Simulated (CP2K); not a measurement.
# PM6 run of C2H7ClGaO− (SMILES C[O][GaH2-][CH2]Cl)

We compute energy and forces of C2H7ClGaO−. 

The results are computed with CP2K 2026.2.

## 1. Starting point

The species is C2H7ClGaO− (12 atoms), meant as a singlet with charge -1. As SMILES, `C[O][GaH2-][CH2]Cl`. Geometry: a GFN2-xTB relaxation, a rough one for these elements and not checked as a minimum. This is one conformer, not always the lowest.

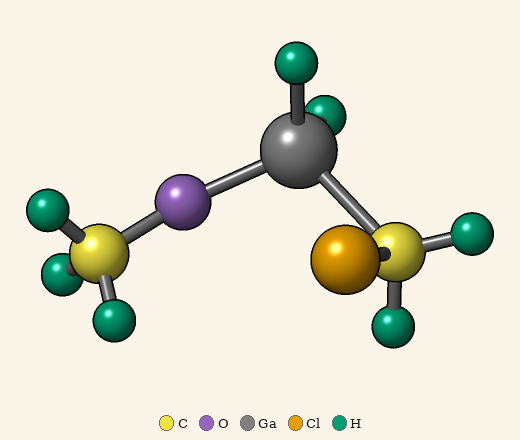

Viewed from a chosen angle; carbon yellow, oxygen purple, gallium grey, chlorine amber, hydrogen teal.

## 2. Energy and gradient at PM6

File molecule.inp:

```
&GLOBAL
 PROJECT_NAME molecule
 RUN_TYPE ENERGY_FORCE
 PRINT_LEVEL MEDIUM
&END GLOBAL

&FORCE_EVAL
 METHOD Quickstep
 &DFT
  CHARGE -1
  &QS
   METHOD PM6
   EPS_DEFAULT 1.0E-10
   &SE
    &COULOMB
     CUTOFF [angstrom] 50
     RC_RANGE [angstrom] 0
    &END COULOMB
    &EXCHANGE
     CUTOFF [angstrom] 50
     RC_RANGE [angstrom] 0
    &END EXCHANGE
   &END SE
  &END QS
  &POISSON
   PERIODIC NONE
   POISSON_SOLVER ANALYTIC
  &END POISSON
  &SCF
   SCF_GUESS ATOMIC
   EPS_SCF 1.0E-07
   MAX_SCF 80
   ADDED_MOS 6
   EPS_DIIS 0.5
   &DIAGONALIZATION
    ALGORITHM STANDARD
   &END DIAGONALIZATION
   &MIXING
    METHOD DIRECT_P_MIXING
    ALPHA 0.4
   &END MIXING
   &SMEAR ON
    METHOD FERMI_DIRAC
    ELECTRONIC_TEMPERATURE [K] 300
   &END SMEAR
  &END SCF
  &PRINT
   &MOMENTS
    PERIODIC F
    REFERENCE COM
    MAX_MOMENT 1
   &END MOMENTS
   &MO ON
    ENERGIES T
    OCCUPATION_NUMBERS T
    NDIGITS 6
    &EACH
     QS_SCF 0
    &END EACH
    ADD_LAST NUMERIC
   &END MO
   &HIRSHFELD OFF
   &END HIRSHFELD
  &END PRINT
 &END DFT
 &SUBSYS
  &CELL
   ABC 20.4 18.9 20.7
   PERIODIC NONE
  &END CELL
  &COORD
   UNIT bohr
   C     -3.0673090     0.5780861     2.6760601
   O     -0.5604739     0.7166030     1.9410322
   Ga     2.2907071     0.0628523     0.3693848
   C      1.6649999    -0.2393716    -3.4733922
   Cl    -0.0296309    -3.1692219    -3.3514860
   H     -3.6727394     2.3882926     3.5082577
   H     -4.3246571     0.1639337     1.0758967
   H     -3.3577599    -0.9038182     4.1035214
   H      3.9858103     2.3891052     1.0395761
   H      3.4663624    -2.4832513     1.3063866
   H      3.2274444    -0.5888198    -4.7828023
   H      0.3772082     1.0856099    -4.4124349
  &END COORD
  &TOPOLOGY
   &CENTER_COORDINATES
   &END CENTER_COORDINATES
  &END TOPOLOGY
 &END SUBSYS
 &PRINT
  &FORCES ON
  &END FORCES
 &END PRINT
&END FORCE_EVAL
```

Launch:

```
$ OMP_NUM_THREADS=1 cp2k.psmp -i molecule.inp > molecule.out 2>&1
```

Log:

```text
CP2K| version string:                                       CP2K version 2026.2
[...]
 GLOBAL| Method name                                                        CP2K
[...]
 GLOBAL| Run type                                                   ENERGY_FORCE
[...]
                             - Atoms:                                         12
[...]
                             - Spherical basis functions:                     32
[...]
 Number of electrons:                                                         32
[...]
     1 P_Mix/Diag. 0.40E+00    0.0     0.75529508       -27.5363765905 -2.75E+01
[...]
    18 DIIS/Diag.  0.34E-07    0.0     0.00000006       -34.8128926807 -3.55E-14
  *** SCF run converged in    18 steps ***
  Core-core repulsion energy [eV]:                           2102.18629089021215
  Core Hamiltonian energy [eV]:                             -1542.95554347479492
  Two-electron integral energy [eV]:                        -3013.07546661600145
  Electronic energy [eV]:                                   -3049.49327678279587
  Electronic entropic energy:                                  -0.00000000000000
  Fermi energy:                                                 0.18879553392413
  Total energy [eV]:                                         -947.30698589258373
  Atomic reference energy [eV]:                               943.66741498780721
  Heat of formation [kcal/mol]:                               -83.93050558698562
[...]
 SE_DIPOLE| Moment [Debye]          0.65088572       0.18396468       1.55745742
 SE_DIPOLE| Derivative [a.u.]       0.00000000       0.00000000       0.00000000
 ENERGY| Total FORCE_EVAL ( QS ) energy [hartree]            -34.812892680735182
 FORCES| Atomic forces [hartree/bohr]
 FORCES|   Atom     x               y               z               |f|
 FORCES|      1  1.71934164E-02 -7.02251746E-03 -1.39975897E-02   2.32564364E-02
 FORCES|      2 -6.56847263E-02  2.14843210E-02  4.16683492E-02   8.06988888E-02
 FORCES|      3  7.90779561E-02 -1.01921612E-02 -2.41799973E-02   8.33179186E-02
 FORCES|      4 -3.42914516E-03  3.43016355E-03  1.09915796E-02   1.20141533E-02
 FORCES|      5 -1.29466653E-02 -2.14863749E-02 -6.07186065E-03   2.58098419E-02
 FORCES|      6  7.21754174E-03  1.47216125E-03 -1.79605617E-03   7.58195128E-03
 FORCES|      7  2.46103914E-03 -3.95264483E-04 -3.18068885E-03   4.04100597E-03
 FORCES|      8  5.16182055E-03 -1.58266049E-03 -2.86792735E-05   5.39907660E-03
 FORCES|      9 -2.01043824E-02 -1.52865903E-02 -7.21197111E-03   2.62655395E-02
 FORCES|     10 -1.75289546E-02  1.90735315E-02 -8.50497478E-03   2.72653342E-02
 FORCES|     11  6.57911765E-03  4.63108333E-03  6.50270477E-03   1.03448969E-02
 FORCES|     12  2.00298225E-03  5.87430819E-03  5.80918430E-03   8.50094447E-03
 FORCES| Sum    -1.11022302E-16 -1.59594560E-16  6.93889390E-16
[...]
```

Wall time 1 s (1 thread of Intel Xeon 6975P-C (Granite Rapids), shared host); peak memory 0.18 GiB.

## 3. Summary of results

At PM6:

```
                                 quantity           value
                             total energy    -34.81289 Eh
                              HOMO energy        -4.25 eV
                              LUMO energy         6.02 eV
                            HOMO–LUMO gap        10.27 eV
heat of formation at this unrelaxed shape  -83.9 kcal/mol
                 largest force on an atom      4.284 eV/Å
```

**Reading.** The largest force is 4.28 eV/Å: the shape isn't a stationary point for this species at this level.
